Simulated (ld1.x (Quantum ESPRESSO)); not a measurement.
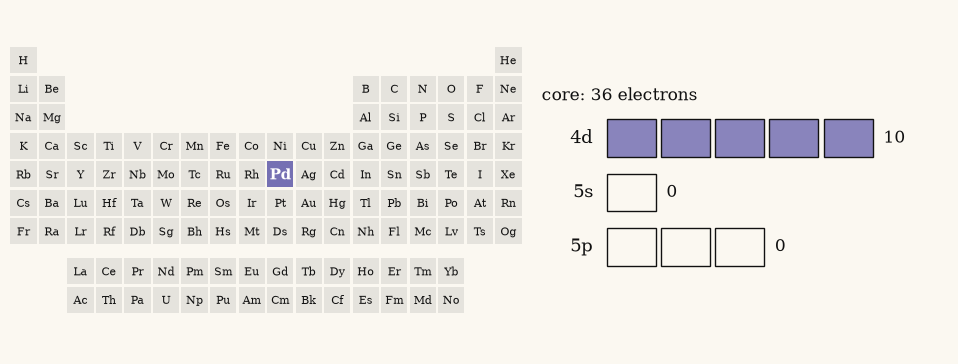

*Left, the place of palladium in the periodic table; right, the valence shells of the reference configuration: a box for each of the 2l + 1 orbitals, shaded by the share of the shell that is filled, with the electron count at the right.*

Run report: Pd, pseudopotential generation

System: palladium (Pd, Z = 46), core [Kr], reference valence 4d10 5s0 5p0, valence charge 10.
Method: ultrasoft potential, PBE, scalar-relativistic, made with ld1.x (Quantum ESPRESSO) 7.5.

### The input
```
 &input
   title='Pd', zed=46., rel=1, dft='PBE', iswitch=3,
   config='[Kr] 4d10 5s0 5p0',
   nld=3, rlderiv=5.20, eminld=-2.0, emaxld=5.0, deld=0.02
 /
 &inputp
   pseudotype=3, tm=.true., lloc=-1, rcloc=1.45,
   nlcc=.false.,
   which_augfun='PSQ', rmatch_augfun_nc=.true.,
   file_pseudopw='Pd.UPF', file_wfcaegen='ae.wfc', file_wfcncgen='nc.wfc', file_beta='beta', file_chi='chi', file_wfcusgen='us.wfc'
 /
6
5S  1  0   0.00   0.00  1.70  2.25  0.0
5S  1  0   0.00   0.95  1.70  2.25  0.0
5P  2  1   0.00   0.00  3.45  4.80  0.0
5P  2  1   0.00   0.95  3.45  4.80  0.0
4D  3  2  10.00   0.00  1.35  1.75  0.0
4D  3  2   0.00   2.25  1.35  1.75  0.0
 &test
   configts(1)='4d10 5s0 5p0'
 /
```

Hardware: 1 CPU thread, shared host.

Command:
```bash
ld1.x < Pd.in > Pd.out
```

### Output
```
     Program LD1 v.7.5
     --------------------------- All-electron run ----------------------------

     Pd
     scalar relativistic calculation

     atomic number is 46.00
     dft =PBE   lsd =0 sic =0 latt =0  beta=0.20 tr2=1.0E-14
     Exchange-correlation= PBE
                           (   1   4   3   4   0   0   0)
     mesh =1235 r(mesh) =  99.12271 a.u. xmin = -7.00 dx = 0.01250
     1 Ry =  13.60569312 eV, c = 137.03599908

     n l     nl                  e(Ry)          e(Ha)          e(eV)
     1 0     1S 1( 2.00)     -1776.1962      -888.0981    -24166.3802
     2 0     2S 1( 2.00)      -259.3229      -129.6615     -3528.2678
     2 1     2P 1( 6.00)      -232.4914      -116.2457     -3163.2072
     3 0     3S 1( 2.00)       -46.7496       -23.3748      -636.0611
     3 1     3P 1( 6.00)       -37.9302       -18.9651      -516.0664
     4 0     4S 1( 2.00)        -6.2717        -3.1359       -85.3312
     4 1     4P 1( 6.00)        -3.7630        -1.8815       -51.1986
     3 2     3D 1(10.00)       -23.9242       -11.9621      -325.5048
     4 2     4D 1(10.00)        -0.2975        -0.1487        -4.0476
     5 0     5S 1( 0.00)        -0.2441        -0.1221        -3.3218
     5 1     5P 1( 0.00)        -0.0230        -0.0115        -0.3132

     final scf error:  7.7E-16 reached in  27 iterations

     Etot =  -10091.788518 Ry,   -5045.894259 Ha, -137305.777636 eV

     Ekin =   10467.765978 Ry,    5233.882989 Ha,  142421.211579 eV
     Encl =  -24386.667587 Ry,  -12193.333794 Ha, -331797.515482 eV
     Eh   =    4114.946448 Ry,    2057.473224 Ha,   55986.698584 eV
     Exc  =    -287.833356 Ry,    -143.916678 Ha,   -3916.172318 eV

     normalization and overlap integrals

     s(1S/1S) =  1.000000  <r> =   0.0319  <r2> =    0.0014  r(max) =   0.0207
     s(2S/2S) =  1.000000  <r> =   0.1383  <r2> =    0.0226  r(max) =   0.1175
     s(2P/2P) =  1.000000  <r> =   0.1206  <r2> =    0.0178  r(max) =   0.0938
     s(3S/3S) =  1.000000  <r> =   0.3793  <r2> =    0.1646  r(max) =   0.3401
     s(3P/3P) =  1.000000  <r> =   0.3787  <r2> =    0.1666  r(max) =   0.3358
     s(4S/4S) =  1.000000  <r> =   0.9469  <r2> =    1.0171  r(max) =   0.8469
     s(4P/4P) =  1.000000  <r> =   1.0444  <r2> =    1.2533  r(max) =   0.9129
     s(3D/3D) =  1.000000  <r> =   0.3576  <r2> =    0.1526  r(max) =   0.2819
     s(4D/4D) =  1.000000  <r> =   1.5904  <r2> =    3.2563  r(max) =   1.1012
     s(5S/5S) =  1.000000  <r> =   3.4552  <r2> =   14.0373  r(max) =   2.6748
     s(5P/5P) =  1.000000  <r> =   6.4137  <r2> =   52.0723  r(max) =   4.5216

     ------------------------ End of All-electron run ------------------------

     --------------------- Generating US pseudopotential ---------------------

      Generating local potential from pseudized AE potential:
      Matching radius rcloc =   1.4500

      Local pseudo, rcloc= 1.450 Estimated cut-off energy=    12.17 Ry
      Wfc-us  5S rcutus= 2.274  Estimated cut-off energy=    23.42 Ry
      Wfc-us  5S rcutus= 2.274  Estimated cut-off energy=     9.77 Ry
      Wfc-us  5P rcutus= 4.813  Estimated cut-off energy=     3.25 Ry
      Wfc-us  5P rcutus= 4.813  Estimated cut-off energy=     7.06 Ry
      Wfc-us  4D rcutus= 1.771  Estimated cut-off energy=    36.86 Ry
      Wfc-us  4D rcutus= 1.771  Estimated cut-off energy=    62.62 Ry

     Q pseudized with Bessel functions
     Expected ecutrho=     222.3920 due to l1=  2   l2=  2

 %%%%%%%%%%%%%%%%%%%%%%%%%%%%%%%%%%%%%%%%%%%%%%%%%%%%%%%%%%%%%%%%%%%%%%%%%%%%%%
     Error in routine chargeps (1):
     negative rho
 %%%%%%%%%%%%%%%%%%%%%%%%%%%%%%%%%%%%%%%%%%%%%%%%%%%%%%%%%%%%%%%%%%%%%%%%%%%%%%

     stopping ...
```

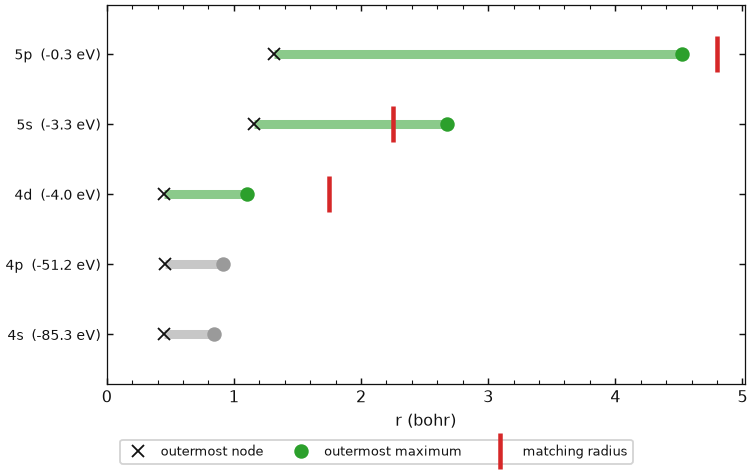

*Outer shells of the all-electron reference atom: each bar runs from the outermost node (or the nucleus) to the outermost maximum of u(r); the tick is the radius chosen for the pseudo-wave. Shells without a tick have no pseudo-wave of their own. Levels, nodes and maxima are from ld1.x, scalar-relativistic.*

- Radii against the shells: 4d: 1.75 bohr, outside the maximum; 5s: 2.25 bohr, between node and maximum; 5p: 4.80 bohr, outside the maximum.

### Outcome

- outcome: ended with an error

### Diagnosis

The generator stopped with the message “chargeps: negative rho”. In words: the spherical valence density built from the smooth waves and the augmentation charge turned negative at some radius.

Time and hardware: the calculation behind this lasted 0.14 s of wall time on one thread (processor not recorded).
